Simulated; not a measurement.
Input

```
crystal:
  periodic: [false, false, false]
  atoms:
    - {symbol: Si, position_ang: [-0.830213, -0.071072, 0.006610]}
    - {symbol: N, position_ang: [1.229091, -0.145296, -0.528988]}
    - {symbol: F, position_ang: [-0.673686, -1.671874, 0.025347]}
    - {symbol: F, position_ang: [-2.393705, -0.010071, 0.461644]}
    - {symbol: H, position_ang: [-0.989564, 0.546010, -1.326357]}
    - {symbol: H, position_ang: [1.592100, 0.790166, -0.672474]}
    - {symbol: O, position_ang: [-0.191028, 0.771931, 1.277115]}
    - {symbol: H, position_ang: [1.383455, -0.692364, -1.368139]}
    - {symbol: H, position_ang: [1.747080, -0.568840, 0.233450]}
    - {symbol: H, position_ang: [-0.873531, 1.051210, 1.891794]}
basis:
  gaussian: {orbitals: def2-TZVPP}
hamiltonian: {xc: pbe0, dispersion: d4}
output: {orbitals: {seedname: orbitals}}
```

Launched as:

```sh
dft run in.yaml --threads 4 --pin off --events-out ev --progress --plain --max-ram 9574MiB
```

The product side of a reaction path; geometry: PBE0-D4/def2-TZVP.

These are results of an electronic-structure code, RKS PBE0-D4/def2-TZVPP, not measurements.

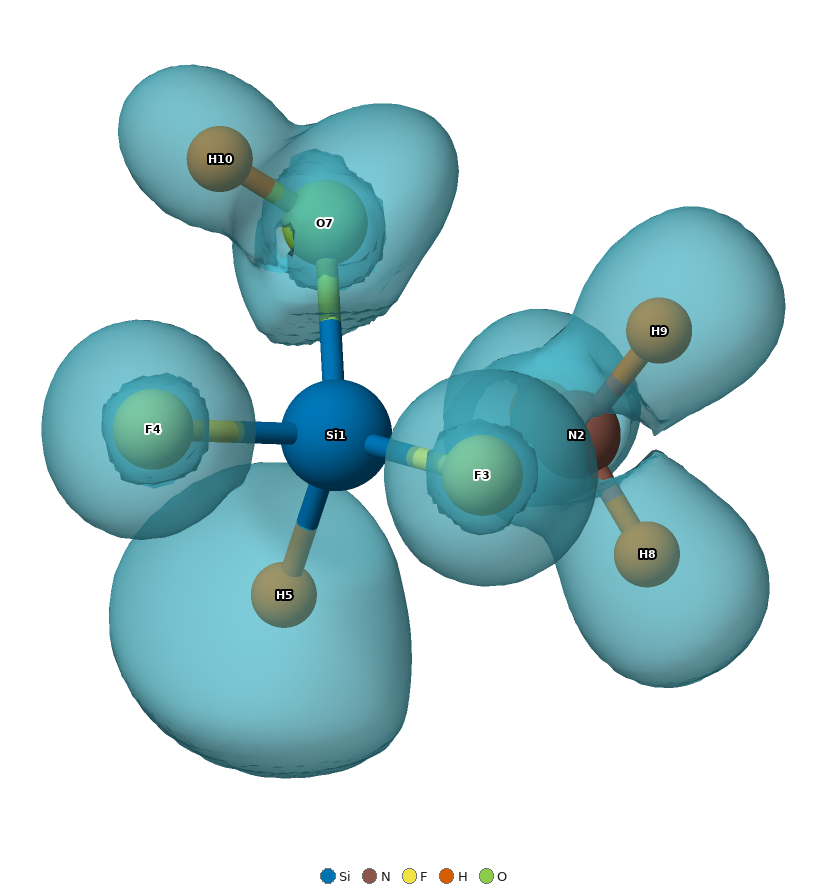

F2H2OSi···NH3. Isosurface of the electron localisation function at 0.75 (cyan), seen at a tilt. Only the valence region is drawn (cores and ρ < 0.01 e/Å³ removed).

Q: Describe the localisation domains.

A: At this value the surface marks out one region around a hydrogen nucleus, two regions wrapped around F (its lone pairs, merged into a ring or cap), one joined region spread over several atoms (H, N), in which their bonds and any lone pairs are merged and one joined region spread over several atoms (H, O), in which their bonds and any lone pairs are merged.

Values along some short contacts:
Si1···N2 (2.13 Å): the ELF peaks at about 0.95 in the valence shell of N, 0.7 Å from its nucleus, and is about 0.75 at the midpoint. Si–F (1.61 Å): the ELF peaks at about 0.85 in the valence shell of F, 0.6 Å from its nucleus, and is about 0.40 at the midpoint.

Run time: a run of the PBE0-D4/def2-TZVPP calculation behind this (10 atoms in its input) needed 2.5 s of wall time on 4 threads of Arm Neoverse V1. The host was shared, so the time is rough. The program was a development build.
